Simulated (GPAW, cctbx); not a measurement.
# Structure factors of MgS by PBE, LDA, RPBE and r²SCAN

MgS (space group Fm3̄m, No. 225), with a = 5.227 Å. The same cell was run with PBE, LDA, RPBE and r²SCAN in GPAW, and the bars show how far three structure factors of the conventional cell lie from those by PBE. The geometry is the one relaxed with PBE. Core electrons are frozen as in free atoms, for r²SCAN as in those by PBE.

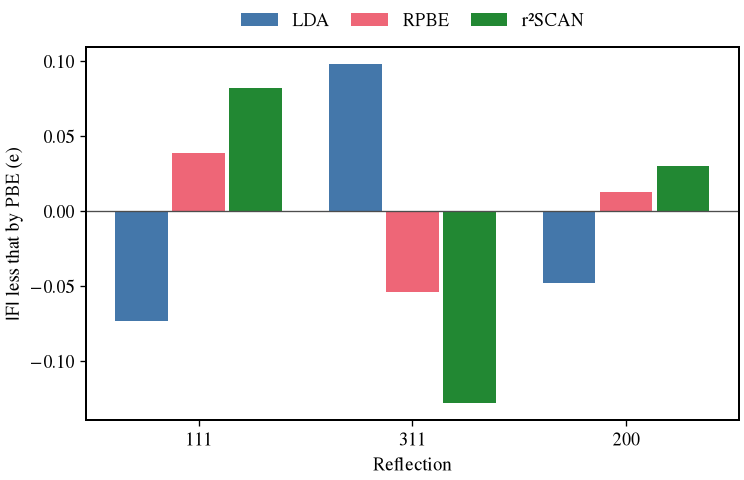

| functional | F(111) (e) | F(311) (e) | F(200) (e) |
| --- | --- | --- | --- |
| PBE | 12.532 | 5.999 | 81.200 |
| LDA | 12.459 | 6.097 | 81.152 |
| RPBE | 12.571 | 5.945 | 81.213 |
| r²SCAN | 12.614 | 5.871 | 81.230 |

The largest difference is −0.128 e, by r²SCAN on 311. For comparison, bonding itself changes |F| of 311 by −0.396 e with PBE, so the functional matters on that scale.

Unless a measurement is named, the values are calculated.

Wall times of the underlying runs (MgS), on shared hosts:

| program | run | level | atoms | k-mesh | cutoff | hardware | runs | wall time |
| --- | --- | --- | --- | --- | --- | --- | --- | --- |
| GPAW | SCF and density | PBE | 2 | 6×6×6 | 450 eV | 4 MPI ranks of Intel Xeon Platinum 8488C (Sapphire Rapids) | 1 | 4.7 s |
| cctbx | structure factors | – | – | – | – | 1 thread of Intel Xeon Platinum 8488C (Sapphire Rapids) | 3 | 0.22 to 0.23 s each |
| GPAW | SCF and density | LDA | 2 | 6×6×6 | 450 eV | 4 MPI ranks of Intel Xeon Platinum 8488C (Sapphire Rapids) | 1 | 4.5 s |
| GPAW | SCF and density | RPBE | 2 | 6×6×6 | 450 eV | 4 MPI ranks of Intel Xeon Platinum 8488C (Sapphire Rapids) | 1 | 4.7 s |
| GPAW | SCF and density | r2SCAN | 2 | 6×6×6 | 450 eV | 4 MPI ranks of Intel Xeon Platinum 8488C (Sapphire Rapids) | 1 | 9.1 s |

Each time is that of one step. Some steps read the files of earlier runs, which need not all be listed here.
